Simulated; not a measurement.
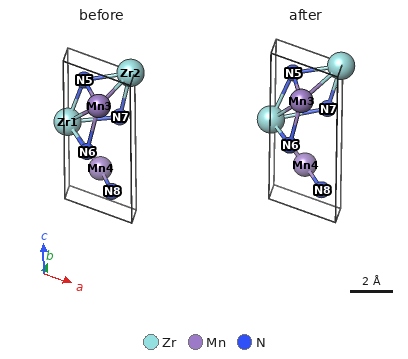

The structure of a crystal of ZrMnN₂ (a generated structure, set up in P1) (coarse preliminary run) before (left) and after (right) a relaxation, at one scale.

Style: ball-and-stick. Shown: the cell of the calculation, from a free direction.

The calculation used DFT PBE, scalar-relativistic, plane waves, PAW.

Input file:
```yaml
crystal:
  lattice:
    - [-2.0743616106, 1.1709281423, 2.7738334824]
    - [0.0606519706, 2.4606929682, -2.7798746539]
    - [-4.192143669, -4.9326703547, -2.6976848911]
  atoms:
    - { symbol: Zr, position: [0.018040708, 0.532882665, 0.511294193] }
    - { symbol: Zr, position: [-0.059577913, -0.0435943949, -0.0101074069] }
    - { symbol: Mn, position: [0.509060023, 0.199172446, 0.7454797922], spin: 2.76 }
    - { symbol: Mn, position: [0.4847348267, 0.7787919128, 0.2318023882], spin: 2.76 }
    - { symbol: "N", position: [0.2660593193, 0.6052995437, 0.8521620229] }
    - { symbol: "N", position: [0.3307093301, 0.1244425662, 0.3898725045] }
    - { symbol: "N", position: [0.7730247398, 0.9276488213, 0.6422829199] }
    - { symbol: "N", position: [0.6779489662, 0.3753564399, 0.1372135863] }
basis:
  ecutwfc: 420
kpoints:
  mp_grid: { grid: [6, 6, 6] }
hamiltonian:
  xc: pbe
scf:
  occupations: { method: gaussian, width: 0.2 }
  lower_state_search: "off"
output:
  forces: true
  stress: true
  eigenvalues: true
  populations: true
magnetization:
  spin_polarized: true
relax:
  adjacent_minimum: "off"
  f_tol: 0.025
  max_steps: 60
  cell: { stress_tol: 0.25 }
```

Command:
```bash
dft run input.yaml --threads 1 --pin off --max-ram 2560MiB --backend cpu --events-out ev --progress --plain --runs-dir out
```

> Describe what moved and what it gained.

The run was cut off at its time limit before the relaxation converged, so the last structure is only a point on the way. The energy falls by 1.295 eV per cell of the calculation in 2 geometry steps. The largest force component goes from 3.1 to 0.94 eV/Å. Pressure: 6.81 GPa at the start and −2.04 GPa at the end. The largest move relative to the cell is that of N8, 0.26 Å roughly along [3 1 0]. Largest moves by element: N 0.26 Å, Mn 0.25 Å, Zr 0.20 Å. The volume changes by +3.1 %, with a 3.656 → 3.616 Å (−1.1 %), b 3.713 → 3.610 Å (−2.8 %), c 7.013 → 7.349 Å (+4.8 %), α 100.8° → 98.3°, β 100.2° → 99.6°, γ 111.4° → 110.5°. Near-neighbour distances that change, for instance: Zr2–N6 2.750 → 3.100 Å, Zr2–Mn4 2.591 → 2.867 Å, Mn4–N8 2.663 → 2.391 Å, Zr1–N7 2.500 → 2.757 Å. Among the angles between lasting bonds that change: Zr1–N7–Mn3 172.5° → 158.5°, Mn4–N8–Mn4 120.8° → 108.3°, Zr1–N7–Zr1 104.0° → 92.5°. The space group stays P1 (No. 1).

The PBE cell relaxation behind this (8 atoms in its input) was stopped at its time limit after 6 min of wall time on one thread of AMD EPYC 7R13 (Zen 3), with a peak memory of 0.9 GiB. The host was shared, and the program was a development build.
